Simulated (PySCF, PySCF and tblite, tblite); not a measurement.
# C5H11BS: a path driven as rotation about a bond, and NMR exchange, part 2 of 2

PySCF and tblite. Atoms count from 0.

## 8. Shieldings, end: PBE0/pcSseg-1

Job settings and geometry (Å):

```
{"job": {"kind": "nmr", "xc": "PBE0", "basis": "pcSseg-1", "pop": false}, "charge": 0, "multiplicity": 1}
C      3.831376     0.960034     0.082230
C      2.597972     0.500436     0.192998
S      2.240343    -1.077808     0.917815
B      0.487537    -1.282374     0.826870
C     -0.510841    -0.224856     0.206250
C     -1.983079    -0.649173     0.241071
C     -2.893374     0.410780    -0.368616
H      4.676407     0.391408     0.428911
H      4.032973     1.920835    -0.359883
H      1.740206     1.055786    -0.147649
H      0.112146    -2.295654     1.276377
H     -0.246361    -0.014630    -0.836858
H     -0.424982     0.734519     0.730335
H     -2.281501    -0.832377     1.275139
H     -2.100917    -1.586874    -0.305649
H     -2.806745     1.349360     0.175765
H     -3.932214     0.090684    -0.334085
H     -2.626269     0.592717    -1.407951
```

What it wrote:

```text
coarse grid: 14960 points
cycle   1  E = -619.6350368412  dE =  5.940e-01  |g| = 4.191e-01  |ddm| = 3.667e+00
cycle   2  E = -619.6282837932  dE =  6.753e-03  |g| = 4.609e-01  |ddm| = 7.722e-01
cycle   3  E = -619.6830921180  dE = -5.481e-02  |g| = 6.546e-02  |ddm| = 4.167e-01
cycle   4  E = -619.6840603521  dE = -9.682e-04  |g| = 3.168e-02  |ddm| = 9.118e-02
cycle   5  E = -619.6842951322  dE = -2.348e-04  |g| = 9.572e-03  |ddm| = 2.958e-02
cycle   6  E = -619.6843187091  dE = -2.358e-05  |g| = 1.868e-03  |ddm| = 1.118e-02
cycle   7  E = -619.6843193907  dE = -6.817e-07  |g| = 4.996e-04  |ddm| = 1.957e-03
final grid: 138088 points
cycle   8  E = -619.7276139781  dE = -4.556e-05  |g| = 9.936e-03  |ddm| = 3.786e-02
cycle   9  E = -619.7276008857  dE =  1.309e-05  |g| = 1.214e-02  |ddm| = 1.966e-02
cycle  10  E = -619.7276396973  dE = -3.881e-05  |g| = 6.345e-04  |ddm| = 1.175e-02
cycle  11  E = -619.7276398096  dE = -1.123e-07  |g| = 1.968e-04  |ddm| = 9.940e-04
cycle  12  E = -619.7276398178  dE = -8.191e-09  |g| = 7.038e-05  |ddm| = 2.206e-04
cycle  13  E = -619.7276398191  dE = -1.292e-09  |g| = 2.423e-05  |ddm| = 9.096e-05
cycle  14  E = -619.7276398193  dE = -1.423e-10  |g| = 6.784e-06  |ddm| = 2.335e-05
converged SCF energy = -619.7276398193

GIAO shielding tensors (ppm)
atom      isotropic    diamagn.    paramagn.     s11        s22        s33       span
  0 C       62.214     251.435    -189.221    -50.213     74.349    162.506    212.719
  1 C       46.260     262.536    -216.277    -66.019     54.729    150.069    216.088
  2 S      330.686    1058.486    -727.800    122.735    358.696    510.627    387.892
  3 B       31.274     192.291    -161.016    -33.250     10.812    116.260    149.510
  4 C      157.435     255.242     -97.807    136.356    163.235    172.714     36.358
  5 C      160.749     245.364     -84.615    147.315    163.787    171.145     23.830
  6 C      166.844     245.763     -78.919    152.977    160.748    186.808     33.831
  7 H       25.903      29.609      -3.706     22.712     24.547     30.449      7.737
  8 H       25.906      29.771      -3.866     22.720     24.813     30.185      7.465
  9 H       24.692      36.205     -11.513     20.808     23.420     29.848      9.040
 10 H       24.744      29.757      -5.012     20.840     25.224     28.169      7.329
 11 H       30.358      35.125      -4.767     25.098     31.557     34.420      9.322
 12 H       30.364      34.787      -4.423     25.116     31.570     34.406      9.290
 13 H       30.012      30.442      -0.430     25.200     29.212     35.623     10.423
 14 H       30.016      30.655      -0.638     25.213     29.221     35.615     10.402
 15 H       30.784      29.602       1.182     27.092     29.009     36.250      9.158
 16 H       30.354      26.880       3.474     25.608     27.690     37.764     12.157
 17 H       30.785      29.784       1.000     27.083     29.017     36.254      9.170
```

It took 24 s on 1 thread of Arm Neoverse V1, shared host; peak memory 0.82 GiB.

Key values: HOMO -7.11 eV, LUMO -1.06 eV; dipole 1.53 D.

## 9. Kinetics and line shapes

Job settings and geometry (Å):

```
{"job": {"smiles": "C=CSBCCC", "charge": 0, "mult": 1, "motion": "rotation", "what": "boronate", "atoms": [3, 2], "drives": [{"terms": [["t", [4, 3, 2, 1], 0.5], ["t", [10, 3, 2, 1], 0.5]], "by": 180, "n": 12}], "study": "path", "level": {"kind": "nmr", "xc": "PBE0", "basis": "pcSseg-1"}, "fields": [80, 360, 900], "first": 0, "seed": 561, "kind": "path"}, "charge": 0, "multiplicity": 1}
C      4.511332     0.330866     0.117374
C      3.275406    -0.133892     0.112986
S      1.864367     0.906009     0.372526
B      0.500550    -0.216161     0.276703
C     -0.961532     0.329970     0.514551
C     -2.062659    -0.423940    -0.241184
C     -3.449789     0.112271     0.092072
H      4.718761     1.373804     0.280926
H      5.353852    -0.319653    -0.043270
H      3.041264    -1.174650    -0.048648
H      0.714940    -1.347664     0.062586
H     -1.041400     1.395531     0.282280
H     -1.179376     0.248711     1.586655
H     -2.012881    -1.485462     0.010404
H     -1.889275    -0.331990    -1.315672
H     -3.654718     0.006120     1.155506
H     -4.213961    -0.430174    -0.460311
H     -3.523640     1.166621    -0.166550
```

What it wrote:

```text
stationary points (kcal/mol above the start)
  n  kind          group   xTB      DFT    lowest mode
  0  minimum      C1       0.00     0.00      29.7
  1  saddle       C1      13.65    19.76    -263.6
  2  minimum      Cs       0.16     0.55      24.2

GFN2-xTB energies: T/K, barrier G, reaction G (kcal/mol), k forward, k back (1/s)
 150.00    12.59     0.19   1.43e-06   5.51e-06
 200.00    12.60     0.18     0.0704       0.22
 250.00    12.63     0.16       47.6        130
 298.15    12.66     0.13   3.28e+03   8.19e+03
 350.00    12.69     0.10   8.63e+04   2.01e+05
 400.00    12.74     0.08   9.16e+05   2.02e+06
 500.00    12.84     0.01   2.55e+07   5.17e+07

PBE0/pcSseg-1 + D3(BJ) energies: T/K, barrier G, reaction G (kcal/mol), k forward, k back (1/s)
 150.00    18.70     0.59   1.76e-15   2.51e-14
 200.00    18.72     0.57   1.46e-08   1.22e-07
 250.00    18.74     0.55   0.000215    0.00129
 298.15    18.77     0.52      0.108      0.521
 350.00    18.81     0.50       13.1       53.4
 400.00    18.85     0.47        418    1.5e+03
 500.00    18.95     0.40   5.42e+04   1.63e+05
```

Barriers by level (kcal/mol; entropies in cal/(mol K)). Zero-point and thermal terms come from xTB in every row. ΔG‡ leaves symmetry out; the rate counts one path; effective ΔG‡, where given, is the barrier that would give that rate by Eyring's equation alone:

| level | ΔE‡ | with zero-point | ΔH‡ | ΔS‡ | ΔG‡ (298 K) | ΔE of reaction | k at 298 K (1/s) | effective ΔG‡ |
| --- | --- | --- | --- | --- | --- | --- | --- | --- |
| GFN2-xTB | 13.65 | 12.59 | 12.37 | -1.0 | 12.66 | 0.16 | 3.3e+03 | 12.66 |
| PBE0/pcSseg-1 + D3(BJ) | 19.76 | 18.71 | 18.49 | -1.0 | 18.77 | 0.55 | 0.11 | 18.77 |

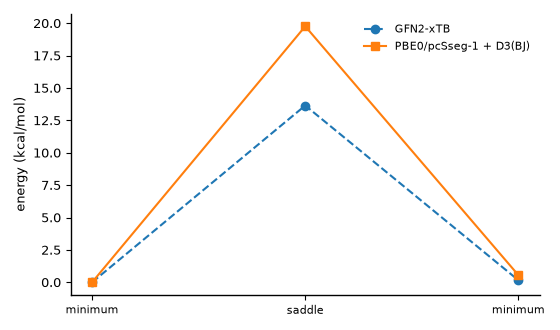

The xTB stationary points, at both levels.

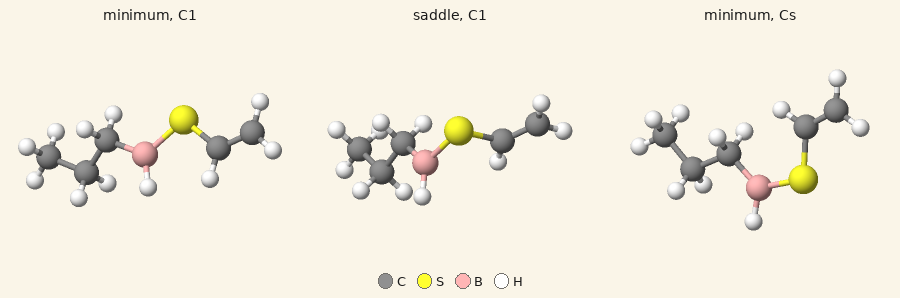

The stationary points in order.

Sites that the driver pairs across this motion, and where their lines would merge (no couplings; faster rotations or exchange between molecules can average them sooner):

| nucleus | sites: shielding (ppm) | proton frequency (MHz) | spread (Hz) | coalescence (K) | lines at 298 K |
| --- | --- | --- | --- | --- | --- |
| ¹³C | C1: 38.6; C1 (end): 46.3 | 900 | 1734 | 416 | – |
| ¹¹B | B3: 27.2; B3 (end): 31.3 | 900 | 1175 | 408 | – |
| ¹³C | C4: 155.4; C4 (end): 157.4 | 900 | 453 | 392 | – |
| ¹H | H10: 24.32; H10 (end): 24.74 | 900 | 382 | 389 | – |
| ¹H | H11: 30.21; H12: 30.60; H11, H12 (end): 30.36 | 900 | 351 | 418 | 3 |
| ¹H | H13: 30.00; H14: 30.32; H13, H14 (end): 30.01 | 900 | 288 | 412 | 3 |
| ¹H | H9: 24.95; H9 (end): 24.69 | 900 | 228 | 381 | – |
| ¹³C | C5: 161.7; C5 (end): 160.7 | 900 | 226 | 381 | – |

Rows that set an atom against itself at the end compare its shielding in the two forms.

## 10. Nudged elastic band

Job settings and geometry (Å):

```
{"job": {"start": "idpp", "steps": 6, "xc": "GFN2-xTB", "basis": "xTB", "kind": "neb"}, "charge": 0, "multiplicity": 1}
C      4.511332     0.330866     0.117374
C      3.275406    -0.133892     0.112986
S      1.864367     0.906009     0.372526
B      0.500550    -0.216161     0.276703
C     -0.961532     0.329970     0.514551
C     -2.062659    -0.423940    -0.241184
C     -3.449789     0.112271     0.092072
H      4.718761     1.373804     0.280926
H      5.353852    -0.319653    -0.043270
H      3.041264    -1.174650    -0.048648
H      0.714940    -1.347664     0.062586
H     -1.041400     1.395531     0.282280
H     -1.179376     0.248711     1.586655
H     -2.012881    -1.485462     0.010404
H     -1.889275    -0.331990    -1.315672
H     -3.654718     0.006120     1.155506
H     -4.213961    -0.430174    -0.460311
H     -3.523640     1.166621    -0.166550
```

What it wrote:

```text
image   E - E0 / eV
  0       0.0000
  1       0.2488
  2       0.6948
  3       0.9871
  4       0.5783
  5       0.1830
  6       0.0069
```

This input is unsound on purpose: too few band steps.

The run did not converge, so its numbers are no properties of the molecule.

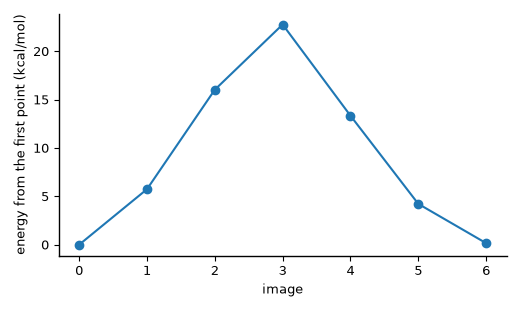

Energy along the band.

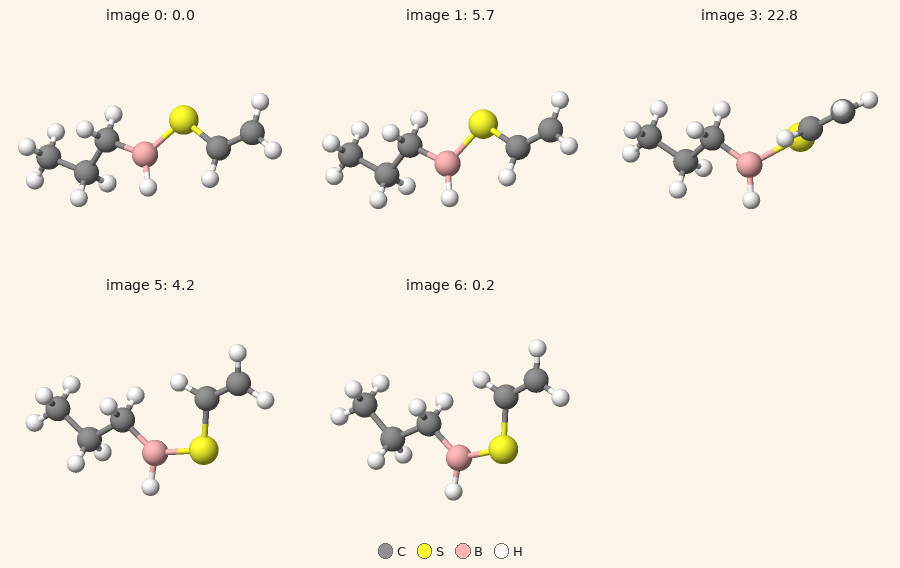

Images along the band, with energies in kcal/mol.

## 11. Outcome

The summary covers parts 1 to 2.

```
                               quantity                               value
       barrier (PBE0/pcSseg-1 + D3(BJ))  ΔE‡ 19.8, ΔG‡(298 K) 18.8 kcal/mol
                     barrier (GFN2-xTB)                   ΔE‡ 13.7 kcal/mol
                          rate at 298 K                            0.11 s⁻¹
                        end of the path         0.6 kcal/mol from the start
                  coalescence of ¹H H11                    418 K at 900 MHz
stages that failed or stayed incomplete                                   1
```

DFT puts the top 19.8 kcal/mol above the start (xTB: 13.7); the rate from the DFT barrier is 0.11 s⁻¹ at 298 K. An error of 1.4 kcal/mol changes that rate tenfold. The ¹H lines of H11 and its partners, 351 Hz apart at 900 MHz, merge at 418 K, so by this path alone the exchange at 298 K is slow for them; other paths were not followed.
